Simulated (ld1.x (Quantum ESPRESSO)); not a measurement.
## Run report: Er, pseudopotential generation

System: erbium (Er, Z = 68), core [Kr] 4d10, reference valence 4f12 5s2 5p6 5d0 6s1 6p1, valence charge 22.
Method: RRKJ potential, PBE, scalar-relativistic, made with ld1.x (Quantum ESPRESSO) 7.5.

## Input file
```
 &input
   title='Er', zed=68., rel=1, dft='PBE', iswitch=3,
   config='[Xe] 4f12 5d0 6s1 6p1',
   nld=4, rlderiv=2.75, eminld=-6.0, emaxld=5.0, deld=0.02
 /
 &inputp
   pseudotype=2, tm=.false., rho0=0.005, lloc=0,
   nlcc=.true., rcore=0.80,
   file_pseudopw='Er.UPF', file_wfcaegen='ae.wfc', file_wfcncgen='nc.wfc', file_beta='beta', file_chi='chi'
 /
4
5P  2  1   6.00   0.00  1.50  1.50  0.0
5D  3  2   0.00   0.00  2.55  2.55  0.0
4F  4  3  12.00   0.00  1.00  1.00  0.0
5S  1  0   2.00   0.00  1.55  1.55  0.0
 &test
   configts(1)='4f12 5s2 5p6 5d0 6s1 6p1'
 /
```

Hardware: 1 CPU thread, shared host.

Command:
```bash
ld1.x < Er.in > Er.out
```

## Log
```
     Program LD1 v.7.5
     --------------------------- All-electron run ----------------------------

     Er
     scalar relativistic calculation

     atomic number is 68.00
     dft =PBE   lsd =0 sic =0 latt =0  beta=0.20 tr2=1.0E-14
     Exchange-correlation= PBE
                           (   1   4   3   4   0   0   0)
     mesh =1267 r(mesh) = 100.03222 a.u. xmin = -7.00 dx = 0.01250
     1 Ry =  13.60569312 eV, c = 137.03599908

     n l     nl                  e(Ry)          e(Ha)          e(eV)
     1 0     1S 1( 2.00)     -4217.2503     -2108.6252    -57378.6139
     2 0     2S 1( 2.00)      -708.5656      -354.2828     -9640.5257
     2 1     2P 1( 6.00)      -626.6519      -313.3259     -8526.0333
     3 0     3S 1( 2.00)      -158.8458       -79.4229     -2161.2066
     3 1     3P 1( 6.00)      -133.9330       -66.9665     -1822.2514
     4 0     4S 1( 2.00)       -31.4202       -15.7101      -427.4931
     4 1     4P 1( 6.00)       -23.2291       -11.6146      -316.0487
     3 2     3D 1(10.00)      -102.7737       -51.3868     -1398.3072
     5 0     5S 1( 2.00)        -3.9264        -1.9632       -53.4218
     5 1     5P 1( 6.00)        -2.0528        -1.0264       -27.9304
     4 2     4D 1(10.00)       -12.2629        -6.1315      -166.8456
     4 3     4F 1(12.00)        -0.3412        -0.1706        -4.6427
     5 2     5D 1( 0.00)        -0.1449        -0.0725        -1.9720
     6 0     6S 1( 1.00)        -0.3441        -0.1720        -4.6814
     6 1     6P 1( 1.00)        -0.1316        -0.0658        -1.7912

     final scf error:  7.3E-15 reached in  45 iterations

     Etot =  -26172.540366 Ry,  -13086.270183 Ha, -356095.552465 eV

     Ekin =   28379.347336 Ry,   14189.673668 Ha,  386120.690879 eV
     Encl =  -64229.904089 Ry,  -32114.952044 Ha, -873892.364351 eV
     Eh   =   10233.196471 Ry,    5116.598235 Ha,  139229.730849 eV
     Exc  =    -555.180083 Ry,    -277.590042 Ha,   -7553.609842 eV

     normalization and overlap integrals

     s(1S/1S) =  1.000000  <r> =   0.0204  <r2> =    0.0006  r(max) =   0.0128
     s(2S/2S) =  1.000000  <r> =   0.0865  <r2> =    0.0088  r(max) =   0.0728
     s(2P/2P) =  1.000000  <r> =   0.0767  <r2> =    0.0072  r(max) =   0.0596
     s(3S/3S) =  1.000000  <r> =   0.2253  <r2> =    0.0580  r(max) =   0.2081
     s(3P/3P) =  1.000000  <r> =   0.2245  <r2> =    0.0584  r(max) =   0.2030
     s(4S/4S) =  1.000000  <r> =   0.5081  <r2> =    0.2915  r(max) =   0.4750
     s(4P/4P) =  1.000000  <r> =   0.5391  <r2> =    0.3307  r(max) =   0.4931
     s(3D/3D) =  1.000000  <r> =   0.2038  <r2> =    0.0487  r(max) =   0.1662
     s(5S/5S) =  1.000000  <r> =   1.2530  <r2> =    1.7697  r(max) =   1.1113
     s(5P/5P) =  1.000000  <r> =   1.4939  <r2> =    2.5467  r(max) =   1.2751
     s(4D/4D) =  1.000000  <r> =   0.5838  <r2> =    0.3958  r(max) =   0.5120
     s(4F/4F) =  1.000000  <r> =   0.8291  <r2> =    0.9600  r(max) =   0.5120
     s(5D/5D) =  1.000000  <r> =   3.2518  <r2> =   13.5573  r(max) =   2.0248
     s(6S/6S) =  1.000000  <r> =   3.9185  <r2> =   17.4991  r(max) =   3.2969
     s(6P/6P) =  1.000000  <r> =   5.5634  <r2> =   35.5606  r(max) =   4.6205

     ------------------------ End of All-electron run ------------------------

     --------------------- Generating NC pseudopotential ---------------------

      Generating local pot.: lloc=0, matching radius rcloc =   1.5500

      Computing core charge for nlcc:

       r > 0.80 : true rho core
       r < 0.80 : rho core = a sin(br)/r    a=  37.52  b=   3.33

      Integrated core pseudo-charge :  13.75

      Wfc   5P  rcut= 1.500  Estimated cut-off energy=       78.50 Ry
     l=   1 Node at 0.19553660
      This function has    1 nodes for 0 < r <    1.500

 %%%%%%%%%%%%%%%%%%%%%%%%%%%%%%%%%%%%%%%%%%%%%%%%%%%%%%%%%%%%%%%%%%%%%%%%%%%%%%
     Error in routine compute_phi (1):
     phi has nodes before r_c
 %%%%%%%%%%%%%%%%%%%%%%%%%%%%%%%%%%%%%%%%%%%%%%%%%%%%%%%%%%%%%%%%%%%%%%%%%%%%%%

     stopping ...
```

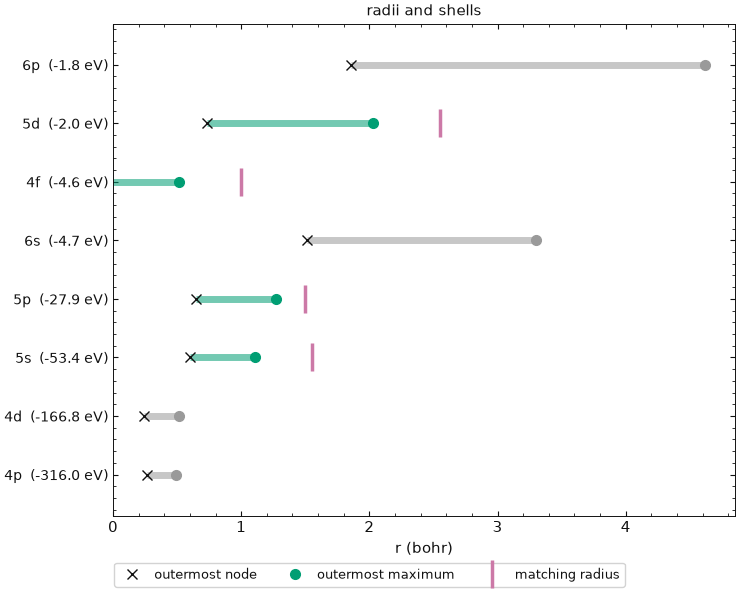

Figure 1. Outer shells of the all-electron reference atom: each bar runs from the outermost node (or the nucleus) to the outermost maximum of u(r); the tick is the radius chosen for the pseudo-wave. Shells without a tick have no pseudo-wave of their own. Levels, nodes and maxima are from ld1.x, scalar-relativistic.

- Radii against the shells: 5s: 1.55 bohr, outside the maximum; 5p: 1.50 bohr, outside the maximum; 4f: 1.00 bohr, outside the maximum; 5d: 2.55 bohr, outside the maximum.

## What the run reported

- outcome: ended with an error
- wall time: 0.67 s

## What went wrong

The generator stopped with the message “compute_phi: phi has nodes before r_c”. In words: the RRKJ expansion in Bessel functions gave a pseudo-wave with a node inside its radius.
